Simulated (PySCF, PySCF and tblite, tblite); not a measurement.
**C8H8O: a path driven as a shift of bonds, and NMR exchange**

How fast is a shift of bonds in C8H8O (`O=C1C=C[C@@H]2C[C@@H]2C=C1`), and when do the exchanging lines merge?

Programs: PySCF 2.14.0 with density-fitted response routines of our own, and tblite 0.8.0. All values are computed, except where a source is named. Atoms count from 0 throughout.

## 1. The molecule as given

17 atoms, charge 0, multiplicity 1; geometry from: force field or distance geometry start.

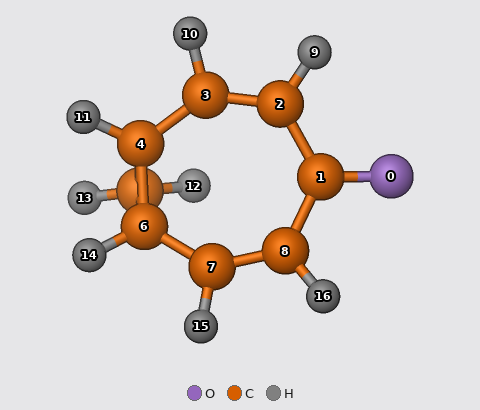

The starting geometry (oxygen purple, carbon orange, hydrogen grey), atoms numbered.

## 2. GFN2-xTB relaxation, start minimum

Job settings and geometry (Å):

```
{"job": {"xc": "GFN2-xTB", "basis": "xTB", "kind": "relax"}, "charge": 0, "multiplicity": 1}
O      1.395100     2.981200     1.715900
C      0.655100     1.965600     1.715300
C     -0.352100     1.843800     2.767600
C     -1.451300     1.101200     2.694900
C     -2.042700     0.183500     1.754500
C     -2.472100     0.760900     0.395700
C     -1.353700    -0.272500     0.559500
C      0.018400     0.069900     0.261400
C      0.903200     0.957700     0.687300
H     -0.203400     2.443500     3.673800
H     -2.046600     1.201900     3.630000
H     -2.832400    -0.496300     2.168000
H     -2.185000     1.825000     0.260500
H     -3.393700     0.360200    -0.036300
H     -1.666500    -1.286600     0.186200
H      0.460800    -0.561700    -0.521100
H      1.894100     0.954800     0.226700
```

On the command line:

```sh
$ OMP_NUM_THREADS=1 python ens_run.py task.json out
```

This one command runs the whole study; its stages follow in the order run.

The program printed:

```text
step      E/eV     max force
  0    -685.03963    3.134
  1    -685.29282    2.964
  2    -685.39705    0.915
  3    -685.45545    0.513
  4    -685.48333    0.364
  5    -685.49598    0.342
  6    -685.51209    0.437
  7    -685.52040    0.359
  8    -685.52773    0.218
  9    -685.53350    0.180
 10    -685.53677    0.142
 11    -685.53843    0.113
 12    -685.54025    0.133
 13    -685.54328    0.188
 14    -685.54689    0.180
 15    -685.54967    0.123
 16    -685.55145    0.133
 17    -685.55305    0.158
 18    -685.55517    0.154
 19    -685.55758    0.129
 20    -685.55913    0.087
 21    -685.56005    0.084
 22    -685.56092    0.093
 23    -685.56198    0.098
 24    -685.56294    0.075
 25    -685.56368    0.066
 26    -685.56436    0.085
 27    -685.56521    0.101
 28    -685.56631    0.092
 29    -685.56766    0.090
 30    -685.56934    0.143
 31    -685.57157    0.187
 32    -685.57443    0.194
 33    -685.57722    0.143
 34    -685.57956    0.103
 35    -685.58155    0.134
 36    -685.58350    0.138
 37    -685.58586    0.146
 38    -685.58862    0.170
 39    -685.59176    0.126
 40    -685.59392    0.403
 41    -685.59688    0.213
 42    -685.59895    0.107
 43    -685.60124    0.115
 44    -685.60232    0.108
 45    -685.60484    0.145
 46    -685.60672    0.111
 47    -685.60789    0.104
 48    -685.60861    0.084
 49    -685.60918    0.111
 50    -685.60973    0.067
 51    -685.61015    0.062
 52    -685.61054    0.045
 53    -685.61075    0.047
 54    -685.61124    0.046
 55    -685.61166    0.037
 56    -685.61200    0.033
 57    -685.61218    0.028
 58    -685.61227    0.021
 59    -685.61235    0.020
 60    -685.61246    0.023
 61    -685.61257    0.025
 62    -685.61269    0.022
 63    -685.61277    0.020
 64    -685.61283    0.017
 65    -685.61288    0.016
 66    -685.61293    0.018
 67    -685.61297    0.019
 68    -685.61300    0.015
 69    -685.61302    0.010
 70    -685.61304    0.009
 71    -685.61305    0.008
 72    -685.61306    0.005
 73    -685.61306    0.006
 74    -685.61307    0.007
 75    -685.61308    0.008
 76    -685.61309    0.009
 77    -685.61310    0.006
 78    -685.61311    0.005
 79    -685.61311    0.004
 80    -685.61311    0.004
 81    -685.61311    0.003
 82    -685.61312    0.002
```

Gain 0.573 eV; displacement 0.32 Å root mean square.

## 3. Relaxed scan, to the middle

Job settings and geometry (Å):

```
{"job": {"xc": "GFN2-xTB", "basis": "xTB", "coordinate": [["d", [4, 6], 1], ["d", [2, 8], -1]], "kind": "drive"}, "charge": 0, "multiplicity": 1}
O      0.852248     3.225418     1.319944
C      0.403075     2.112269     1.517471
C     -0.389962     1.790857     2.718730
C     -1.410788     0.938043     2.836369
C     -2.106976     0.248983     1.755789
C     -2.296027     0.902341     0.420101
C     -1.367126    -0.270752     0.508880
C      0.071583    -0.103102     0.337836
C      0.805834     0.951050     0.702274
H     -0.059446     2.332890     3.595810
H     -1.829924     0.770792     3.821172
H     -2.913911    -0.390262     2.094254
H     -1.844060     1.873529     0.283687
H     -3.240580     0.768815    -0.084505
H     -1.745971    -1.210765     0.125149
H      0.557669    -0.906009    -0.203163
H      1.841499     0.997990     0.390103
```

The program printed:

```text
point  coordinate     E/eV
  0     -0.819     -685.57616
  1     -0.681     -685.47152
  2     -0.536     -685.31028
  3     -0.379     -685.11191
  4     -0.205     -684.91839
  5     -0.014     -684.79704
```

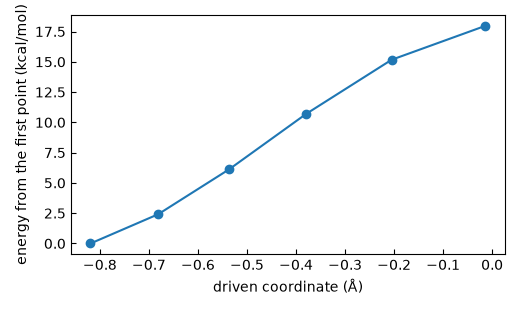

Energy along the scan.

## 4. Relaxed scan, from the middle, back

Job settings and geometry (Å):

```
{"job": {"xc": "GFN2-xTB", "basis": "xTB", "coordinate": [["d", [4, 6], 1], ["d", [2, 8], -1]], "kind": "drive"}, "charge": 0, "multiplicity": 1}
O      0.260962     3.420890     0.883542
C      0.134221     2.296305     1.279404
C     -0.253836     1.661893     2.537938
C     -1.353049     0.855477     2.790862
C     -2.264830     0.467494     1.832742
C     -2.237031     0.956934     0.429351
C     -1.319596    -0.198167     0.245216
C      0.042060    -0.126504     0.447676
C      0.698329     0.991646     0.938700
H      0.390959     1.917500     3.370122
H     -1.431999     0.417923     3.776605
H     -3.057466    -0.210977     2.109959
H     -1.773206     1.929197     0.297498
H     -3.179056     0.888083    -0.102984
H     -1.749767    -1.131344    -0.085749
H      0.624518    -1.028980     0.323544
H      1.775344     0.943670     1.045631
```

The program printed:

```text
point  coordinate     E/eV
  0     -0.174     -684.89023
  1     -0.305     -685.02216
  2     -0.429     -685.17511
  3     -0.543     -685.31792
  4     -0.651     -685.44035
  5     -0.754     -685.53342
  6     -0.853     -685.59150
  7     -0.950     -685.61256
```

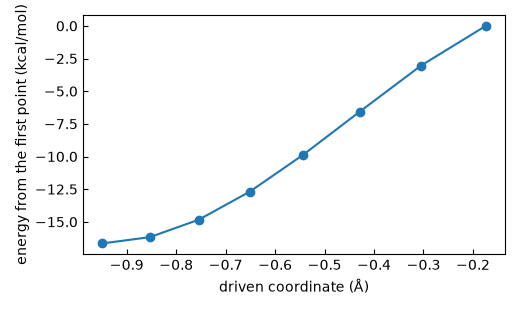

Energy along the scan.

## 5. Relaxed scan, from the middle, on

job is that of step 4.

The program printed:

```text
point  coordinate     E/eV
  0      0.119     -684.79699
  1      0.257     -684.86013
  2      0.383     -684.94598
  3      0.501     -685.03011
  4      0.614     -685.09781
  5      0.721     -685.13875
  6      0.827     -685.14986
  7      0.930     -685.12779
```

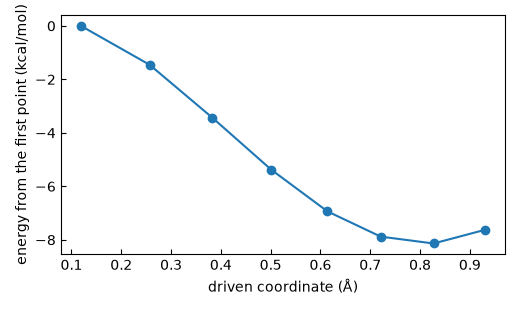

Energy along the scan.

## 6. Nudged elastic band, leg 1

Job settings and geometry (Å):

```
{"job": {"xc": "GFN2-xTB", "basis": "xTB", "kind": "neb"}, "charge": 0, "multiplicity": 1}
O      0.852398     3.219357     1.320079
C      0.401596     2.107572     1.520633
C     -0.396542     1.790168     2.719821
C     -1.422021     0.942331     2.832641
C     -2.117200     0.259396     1.747493
C     -2.291765     0.914080     0.410496
C     -1.372907    -0.266362     0.505606
C      0.068340    -0.109655     0.345884
C      0.805976     0.941084     0.713297
H     -0.065936     2.329186     3.598730
H     -1.845426     0.774854     3.815584
H     -2.931296    -0.373624     2.080371
H     -1.830829     1.881492     0.276933
H     -3.233878     0.788520    -0.100697
H     -1.755809    -1.203746     0.119577
H      0.553926    -0.917670    -0.187891
H      1.844971     0.980452     0.411294
```

The program printed:

```text
image   E - E0 / eV
  0       0.0000
  1       0.0206
  2       0.0931
  3       0.2662
  4       0.9017
  5       0.5085
  6       0.4619
```

The run did not converge, so its numbers are no properties of the molecule.

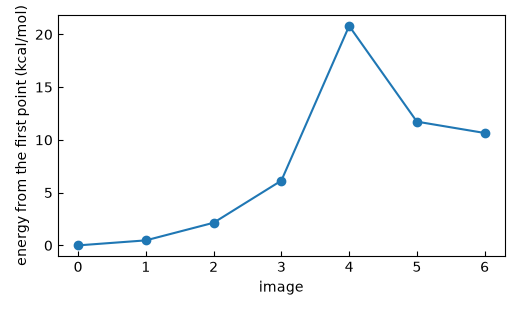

Energy along the band.

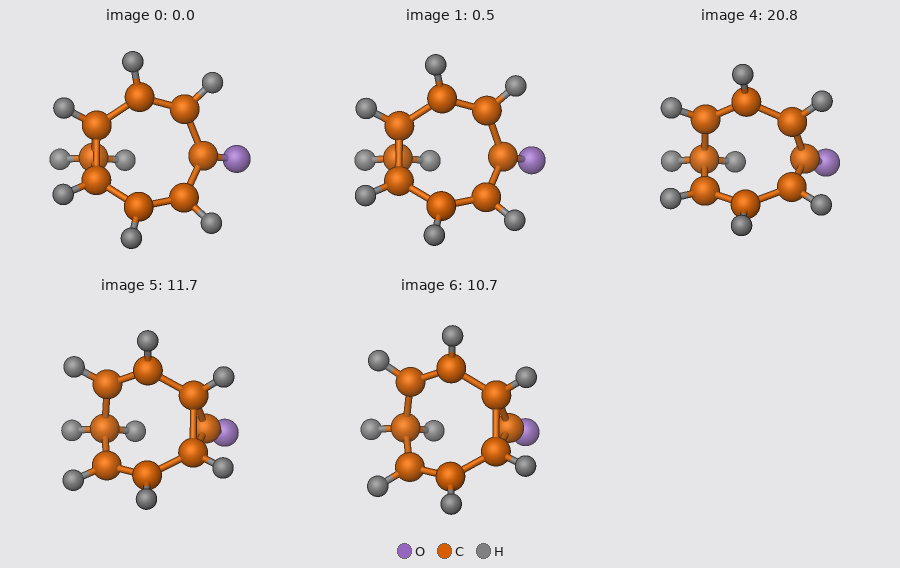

Images along the band, with energies in kcal/mol.

## 7. Saddle search, leg 1

Job settings and geometry (Å):

```
{"job": {"xc": "GFN2-xTB", "basis": "xTB", "kind": "saddle"}, "charge": 0, "multiplicity": 1}
O      1.055488     2.600760    -0.462450
C      0.982126     1.484621    -0.038750
C      0.648030     0.802255     1.211267
C     -0.490091     0.028413     1.486988
C     -1.404705    -0.337841     0.541108
C     -1.365076     0.130809    -0.868079
C     -0.443845    -1.016248    -1.074053
C      0.902831    -0.953713    -0.853802
C      1.552855     0.164468    -0.307605
H      1.307009     1.035326     2.037086
H     -0.558822    -0.407294     2.473789
H     -2.207262    -1.004532     0.820566
H     -0.909219     1.106896    -1.005280
H     -2.308621     0.056494    -1.399568
H     -0.876995    -1.944295    -1.418251
H      1.491096    -1.852914    -0.969802
H      2.625200     0.106795    -0.173165
```

The program printed:

```text
step      E/eV     max force
  0    -684.79699   0.2649
  1    -684.78869   0.0322
  2    -684.78867   0.0014
lowest wavenumbers (cm-1): -496.2 151.5 198.2 250.4 306.8 353.2
```

Point group Cs; 1 imaginary mode, 496i cm⁻¹, carried by C2, C8, C4, C6. Steps downhill from it reached both ends.

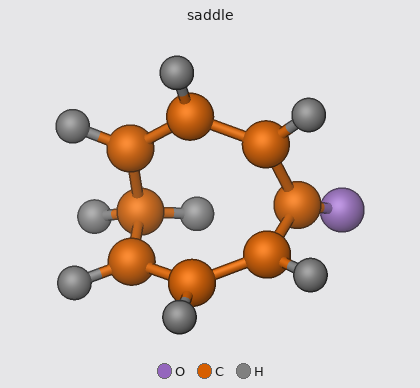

The saddle point.

## 8. DFT refinement, start: PBE0-D3(BJ)/def2-SVP

Job settings and geometry (Å):

```
{"job": {"xc": "PBE0", "basis": "def2-SVP", "kind": "refine"}, "charge": 0, "multiplicity": 1}
O      0.852248     3.225418     1.319944
C      0.403075     2.112269     1.517471
C     -0.389962     1.790857     2.718730
C     -1.410788     0.938043     2.836369
C     -2.106976     0.248983     1.755789
C     -2.296027     0.902341     0.420101
C     -1.367126    -0.270752     0.508880
C      0.071583    -0.103102     0.337836
C      0.805834     0.951050     0.702274
H     -0.059446     2.332890     3.595810
H     -1.829924     0.770792     3.821172
H     -2.913911    -0.390262     2.094254
H     -1.844060     1.873529     0.283687
H     -3.240580     0.768815    -0.084505
H     -1.745971    -1.210765     0.125149
H      0.557669    -0.906009    -0.203163
H      1.841499     0.997990     0.390103
```

The program printed:

```text
step      E/eV     max force
  0    -10452.08710   0.6734
  1    -10452.15448   0.1873
  2    -10452.17376   0.3879
  3    -10452.19091   0.2817
  4    -10452.20283   0.5502
  5    -10452.21660   0.1041
  6    -10452.22491   0.4081
  7    -10452.23244   0.3936
  8    -10452.23832   0.2474
  9    -10452.24182   0.2505
 10    -10452.24333   0.1834
 11    -10452.24319   0.3850
 12    -10452.24309   0.3717
 13    -10452.24465   0.0647
 14    -10452.24483   0.0326
 15    -10452.24504   0.0291
 16    -10452.24511   0.0419
 17    -10452.24517   0.0332
 18    -10452.24520   0.0149
```

It took 6.2 min on 1 thread of Arm Neoverse V1, shared host; peak memory 0.67 GiB.

The energy fell by 0.158 eV, and the atoms moved 0.41 Å (root mean square).

## 9. Shieldings, start: BP86/pcSseg-1

The job, as its differences from that of step 8:

```diff
@@ -1,2 +1,2 @@
-{"job": {"xc": "PBE0", "basis": "def2-SVP", "kind": "refine"}, "charge": 0, "multiplicity": 1}
+{"job": {"kind": "nmr", "xc": "BP86", "basis": "pcSseg-1", "pop": false}, "charge": 0, "multiplicity": 1}
 O      0.852248     3.225418     1.319944
```

The program printed:

```text
coarse grid: 14736 points
cycle   1  E = -384.5051071543  dE =  1.396e+00  |g| = 9.169e-01  |ddm| = 4.031e+00
cycle   2  E = -382.4245409025  dE =  2.081e+00  |g| = 2.787e+00  |ddm| = 3.992e+00
cycle   3  E = -384.5123356353  dE = -2.088e+00  |g| = 7.774e-01  |ddm| = 3.833e+00
cycle   4  E = -384.6731078109  dE = -1.608e-01  |g| = 2.042e-01  |ddm| = 1.007e+00
cycle   5  E = -384.6634499775  dE =  9.658e-03  |g| = 2.740e-01  |ddm| = 4.230e-01
cycle   6  E = -384.6839255933  dE = -2.048e-02  |g| = 3.846e-02  |ddm| = 2.794e-01
cycle   7  E = -384.6843347647  dE = -4.092e-04  |g| = 1.037e-02  |ddm| = 4.229e-02
cycle   8  E = -384.6843585135  dE = -2.375e-05  |g| = 3.501e-03  |ddm| = 1.265e-02
cycle   9  E = -384.6843610841  dE = -2.571e-06  |g| = 9.231e-04  |ddm| = 4.380e-03
final grid: 143848 points
cycle  10  E = -384.7764206763  dE = -7.468e-05  |g| = 1.098e-02  |ddm| = 6.052e-02
cycle  11  E = -384.7762097728  dE =  2.109e-04  |g| = 3.306e-02  |ddm| = 3.989e-02
cycle  12  E = -384.7764427969  dE = -2.330e-04  |g| = 3.675e-03  |ddm| = 3.471e-02
cycle  13  E = -384.7764459552  dE = -3.158e-06  |g| = 7.950e-04  |ddm| = 3.948e-03
cycle  14  E = -384.7764461036  dE = -1.484e-07  |g| = 4.280e-04  |ddm| = 1.003e-03
cycle  15  E = -384.7764461536  dE = -4.997e-08  |g| = 1.154e-04  |ddm| = 5.084e-04
cycle  16  E = -384.7764461570  dE = -3.358e-09  |g| = 3.681e-05  |ddm| = 1.438e-04
cycle  17  E = -384.7764461573  dE = -3.228e-10  |g| = 9.141e-06  |ddm| = 4.457e-05
converged SCF energy = -384.7764461573

GIAO shielding tensors (ppm)
atom      isotropic    diamagn.    paramagn.     s11        s22        s33       span
  0 O     -375.094     397.826    -772.920  -1085.425   -364.809    324.953   1410.377
  1 C      -12.821     247.591    -260.412    -89.892    -46.073     97.503    187.395
  2 C       43.195     257.396    -214.200    -49.779     50.217    129.148    178.927
  3 C       36.942     249.778    -212.836    -75.260     31.040    155.046    230.306
  4 C      147.744     258.602    -110.858    109.155    154.775    179.302     70.147
  5 C      145.130     253.167    -108.036    108.975    134.787    191.628     82.653
  6 C      147.745     247.224     -99.479    109.150    154.772    179.314     70.164
  7 C       36.948     253.818    -216.870    -75.259     31.066    155.037    230.296
  8 C       43.187     256.665    -213.478    -49.781     50.204    129.138    178.919
  9 H       25.379      26.853      -1.474     23.866     24.662     27.610      3.744
 10 H       24.697      26.166      -1.468     22.230     23.602     28.260      6.030
 11 H       29.471      30.459      -0.988     22.856     27.548     38.009     15.153
 12 H       31.727      31.402       0.325     25.280     30.814     39.086     13.805
 13 H       29.169      30.514      -1.345     25.142     26.527     35.837     10.696
 14 H       29.472      32.037      -2.566     22.857     27.547     38.010     15.153
 15 H       24.696      33.627      -8.930     22.230     23.601     28.259      6.029
 16 H       25.380      33.390      -8.010     23.864     24.663     27.614      3.750
```

Wall time 46 s (1 thread of Arm Neoverse V1, shared host); peak memory 0.72 GiB.

This run: HOMO -5.60 eV, LUMO -2.61 eV; dipole 4.32 D.

## 10. Shieldings, saddle of leg 1: BP86/pcSseg-1

Job settings and geometry (Å):

```
{"job": {"kind": "nmr", "xc": "BP86", "basis": "pcSseg-1", "pop": false}, "charge": 0, "multiplicity": 1}
O      1.072575     2.596264    -0.451152
C      0.987287     1.478002    -0.032530
C      0.634570     0.814535     1.222506
C     -0.487423     0.027939     1.487094
C     -1.398454    -0.347643     0.532175
C     -1.367677     0.137175    -0.871982
C     -0.450115    -1.016181    -1.060433
C      0.904441    -0.953260    -0.850359
C      1.557698     0.163776    -0.327770
H      1.291334     1.054229     2.049182
H     -0.560295    -0.415870     2.470177
H     -2.196598    -1.020782     0.807200
H     -0.909326     1.111089    -1.007875
H     -2.310485     0.065043    -1.403107
H     -0.884379    -1.945846    -1.396486
H      1.485211    -1.857860    -0.964973
H      2.631635     0.109390    -0.201666
```

The program printed:

```text
coarse grid: 14736 points
cycle   1  E = -384.4773673154  dE =  1.437e+00  |g| = 8.962e-01  |ddm| = 4.065e+00
cycle   2  E = -383.6767011827  dE =  8.007e-01  |g| = 2.137e+00  |ddm| = 3.855e+00
cycle   3  E = -384.5976117644  dE = -9.209e-01  |g| = 4.506e-01  |ddm| = 3.297e+00
cycle   4  E = -384.6438912485  dE = -4.628e-02  |g| = 1.242e-01  |ddm| = 5.661e-01
cycle   5  E = -384.6455994151  dE = -1.708e-03  |g| = 9.034e-02  |ddm| = 2.134e-01
cycle   6  E = -384.6477421328  dE = -2.143e-03  |g| = 2.362e-02  |ddm| = 1.131e-01
cycle   7  E = -384.6478847055  dE = -1.426e-04  |g| = 4.983e-03  |ddm| = 3.215e-02
cycle   8  E = -384.6478904623  dE = -5.757e-06  |g| = 1.804e-03  |ddm| = 8.482e-03
final grid: 143848 points
cycle   9  E = -384.7386702056  dE = -6.272e-05  |g| = 1.206e-02  |ddm| = 7.171e-02
cycle  10  E = -384.7384671072  dE =  2.031e-04  |g| = 3.420e-02  |ddm| = 3.920e-02
cycle  11  E = -384.7386964742  dE = -2.294e-04  |g| = 3.612e-03  |ddm| = 3.196e-02
cycle  12  E = -384.7386993110  dE = -2.837e-06  |g| = 8.018e-04  |ddm| = 3.897e-03
cycle  13  E = -384.7386994091  dE = -9.803e-08  |g| = 4.666e-04  |ddm| = 1.299e-03
cycle  14  E = -384.7386994687  dE = -5.962e-08  |g| = 7.991e-05  |ddm| = 5.755e-04
cycle  15  E = -384.7386994700  dE = -1.333e-09  |g| = 3.694e-05  |ddm| = 1.166e-04
cycle  16  E = -384.7386994704  dE = -3.465e-10  |g| = 6.501e-06  |ddm| = 4.889e-05
converged SCF energy = -384.7386994704

GIAO shielding tensors (ppm)
atom      isotropic    diamagn.    paramagn.     s11        s22        s33       span
  0 O     -295.282     396.621    -691.902   -878.193   -381.699    374.047   1252.240
  1 C      -18.025     250.825    -268.849    -93.083    -53.231     92.239    185.323
  2 C      102.619     260.273    -157.655     67.935     82.563    157.358     89.423
  3 C       66.412     249.418    -183.006    -16.596     56.583    159.250    175.847
  4 C       93.160     256.527    -163.367     34.639     80.032    164.810    130.171
  5 C      147.184     253.233    -106.049    128.729    148.769    164.053     35.324
  6 C       93.160     256.528    -163.368     34.639     80.032    164.809    130.170
  7 C       66.411     249.417    -183.006    -16.595     56.582    159.245    175.840
  8 C      102.615     260.274    -157.659     67.928     82.562    157.355     89.427
  9 H       26.405      30.561      -4.156     20.926     26.295     31.994     11.067
 10 H       26.635      30.369      -3.734     21.108     27.450     31.349     10.241
 11 H       26.557      31.207      -4.649     20.484     26.550     32.639     12.155
 12 H       32.509      31.417       1.093     22.816     31.273     43.439     20.623
 13 H       28.946      30.166      -1.220     24.232     25.415     37.190     12.958
 14 H       26.557      31.206      -4.649     20.484     26.550     32.639     12.155
 15 H       26.636      30.370      -3.734     21.108     27.450     31.349     10.241
 16 H       26.405      30.561      -4.156     20.926     26.295     31.993     11.066
```

It took 45 s on 1 thread of Arm Neoverse V1, shared host; peak memory 0.71 GiB.

In short: HOMO -5.44 eV, LUMO -2.15 eV; dipole 3.35 D.

(Part 1 of 2 ends here.)
